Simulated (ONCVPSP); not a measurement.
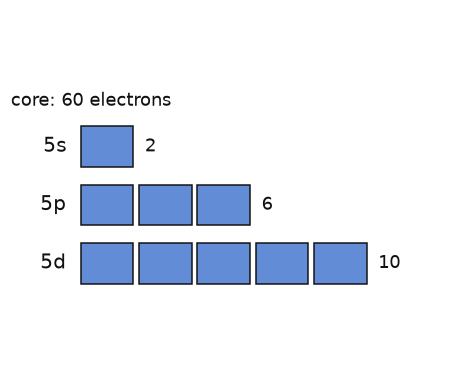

**Figure 1.** The valence shells of the reference configuration: a box for each of the 2l + 1 orbitals, shaded by the share of the shell that is filled, with the electron count at the right.

## Run report: Au, pseudopotential generation

Gold (Au, Z = 79), core [Kr] 4d10 4f14, reference valence 5s2 5p6 5d10 (an ion of charge +1), valence charge 19. Level asked for: ONCV potential, PBE, scalar-relativistic, made with ONCVPSP 4.0.1.

### Input file
```
# ATOM AND REFERENCE CONFIGURATION
# atsym  z   nc   nv     iexc    psfile
  Au 79.00   10    3        4      upf
#
#   n    l    f
    1    0    2.00
    2    0    2.00
    2    1    6.00
    3    0    2.00
    3    1    6.00
    3    2   10.00
    4    0    2.00
    4    1    6.00
    4    2   10.00
    4    3   14.00
    5    0    2.00
    5    1    6.00
    5    2   10.00
#
# PSEUDOPOTENTIAL AND OPTIMIZATION
# lmax
    3
#
#   l,   rc,      ep,       ncon, nbas, qcut
    0    1.00    0.00    4    7    6.10
    1    1.40    0.00    4    7    7.80
    2    2.00    0.00    4    9    6.70
    3    1.65    0.02    5    9    6.30
#
# LOCAL POTENTIAL
# lloc, lpopt,  rc(5),   dvloc0
    4    5    0.95    0.00
#
# VANDERBILT-KLEINMAN-BYLANDER PROJECTORs
# l, nproj, debl
    0    2    2.00
    1    2    3.50
    2    1    2.60
    3    2    0.40
#
# MODEL CORE CHARGE
# icmod, fcfact, rcfact
    0    0.00    0.00
#
# LOG DERIVATIVE ANALYSIS
# epsh1, epsh2, depsh
   -6.00    5.00    0.04
#
# OUTPUT GRID
# rlmax, drl
    6.00    0.01
#
# TEST CONFIGURATIONS
# ncnf
    4
# nvcnf
#   n    l    f
    4
    5    0    2.00
    5    1    6.00
    5    2   10.00
    6    0    1.00
#
    3
    5    0    2.00
    5    1    6.00
    5    2    9.00
#
    3
    5    0    2.00
    5    1    6.00
    5    2    8.00
#
    5
    5    0    2.00
    5    1    6.00
    5    2    9.00
    6    0    1.00
    6    1    1.00
#
```

Hardware: 1 CPU thread, shared host.

Launched with:
```bash
oncvpsp.x < Au.dat > Au.out
```

### The program's output (extracts)
```
ONCVPSP  (Optimized Norm-Conservinng Vanderbilt PSeudopotential)
scalar-relativistic version 4.0.1

#   n    l    f        energy (Ha)
    1    0    2.00    -2.9692385E+03
    2    0    2.00    -5.2413205E+02
    2    1    6.00    -4.5307749E+02
    3    0    2.00    -1.2394534E+02
    3    1    6.00    -1.0334021E+02
    3    2   10.00    -8.1353472E+01
    4    0    2.00    -2.7145926E+01
    4    1    6.00    -2.0391011E+01
    4    2   10.00    -1.2287326E+01
    4    3   14.00    -3.2920663E+00
    5    0    2.00    -4.2951985E+00
    5    1    6.00    -2.5115943E+00
    5    2   10.00    -5.6330305E-01

Reference configufation results
  iterations    26
  all-electron total energy (Ha)   -1.90115247D+04

Begin loop to  construct optimized pseudo wave functions
and semi-local pseudopoentials for all angular momenta

WARNING wellstate: negative energy specified for n= 6 l=  0
WARNING scattering state with energy  0.25000000
WARNING will be used for the first projector

   Wellstate for l =  0  n =  7
     eigenvalue =   0.2500
     asymptotic potential =   0.7500
     half-point radius =  5.0293

Calculating optimized projector #   1

 for l=   0

    Fraction of norm inside rc  0.632407
    Optimizing pswf for qcut=   6.08 a_B^-1,  ecut=  18.49 Ha
    Residual kinetic energy error=  1.18D-01 Ha

    Energy error per electron        Cutoff
         Ha          eV             Ha
         0.01000     0.27211       92.51
         0.00100     0.02721      118.84
         0.00010     0.00272      139.26
         0.00001     0.00027      213.98

Calculating optimized projector #   2

 for l=   0

    Fraction of norm inside rc  0.021578
    Optimizing pswf for qcut=   6.08 a_B^-1,  ecut=  18.49 Ha
    Residual kinetic energy error=  1.43D-02 Ha

    Energy error per electron        Cutoff
         Ha          eV             Ha
         0.01000     0.27211       20.09
         0.00100     0.02721       52.59
         0.00010     0.00272      109.32
         0.00001     0.00027      175.23

   Wellstate for l =  1  n =  7
     eigenvalue =   0.9884
     asymptotic potential =   1.4884
     half-point radius =  3.7994

Calculating optimized projector #   1

 for l=   1

    Fraction of norm inside rc  0.829741
    Optimizing pswf for qcut=   7.81 a_B^-1,  ecut=  30.46 Ha
    Residual kinetic energy error=  3.03D-04 Ha

    Energy error per electron        Cutoff
         Ha          eV             Ha
         0.01000     0.27211       15.53
         0.00100     0.02721       26.66
         0.00010     0.00272       60.05
         0.00001     0.00027       79.27

Calculating optimized projector #   2

 for l=   1

    Fraction of norm inside rc  0.040400
    Optimizing pswf for qcut=   7.81 a_B^-1,  ecut=  30.46 Ha
    Residual kinetic energy error=  1.96D-04 Ha

    Energy error per electron        Cutoff
         Ha          eV             Ha
         0.01000     0.27211       10.25
         0.00100     0.02721       24.68
         0.00010     0.00272       33.95
         0.00001     0.00027       82.58

Calculating optimized projector #   1

 for l=   2

    Fraction of norm inside rc  0.781917
    Optimizing pswf for qcut=   6.70 a_B^-1,  ecut=  22.43 Ha
    Residual kinetic energy error=  1.70D-05 Ha

    Energy error per electron        Cutoff
         Ha          eV             Ha
         0.01000     0.27211       14.27
         0.00100     0.02721       17.74
         0.00010     0.00272       20.34
         0.00001     0.00027       26.68

   Wellstate for l =  3  n =  5
     eigenvalue =   0.0200
     asymptotic potential =   0.5200
     half-point radius = 19.5881

   Wellstate for l =  3  n =  6
     eigenvalue =   0.4200
     asymptotic potential =   0.9200
     half-point radius =  8.8827

Calculating optimized projector #   1

 for l=   3

    Fraction of norm inside rc  0.000466
    Optimizing pswf for qcut=   6.31 a_B^-1,  ecut=  19.92 Ha
    Residual kinetic energy error=  5.93D-06 Ha
 ERROR pspot:  first pseudo wave function has node,          program will stop
 ERROR pspot: try changing psp parameters for this l
```

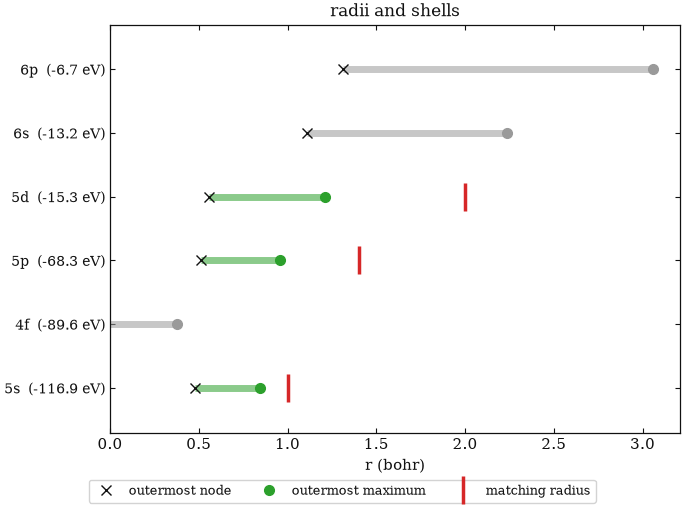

**Figure 2.** Outer shells of the all-electron reference atom: each bar runs from the outermost node (or the nucleus) to the outermost maximum of u(r); the tick is the radius chosen for the pseudo-wave. Shells without a tick have no pseudo-wave of their own. Levels, nodes and maxima are from ld1.x, scalar-relativistic.

- Radii against the shells: 5s: 1.00 bohr, outside the maximum; 5p: 1.40 bohr, outside the maximum; 5d: 2.00 bohr, outside the maximum.

### Outcome

| quantity | value |
| --- | --- |
| outcome | ended with an error |
| wall time | 1.1 s |

### What went wrong

The generator stopped with the message “ERROR pspot: first pseudo wave function has node, program will stop”. In words: the optimised pseudo-wave of the first projector has a node, so the radial equation cannot be inverted for a potential. It was at work on the f channel when it stopped.
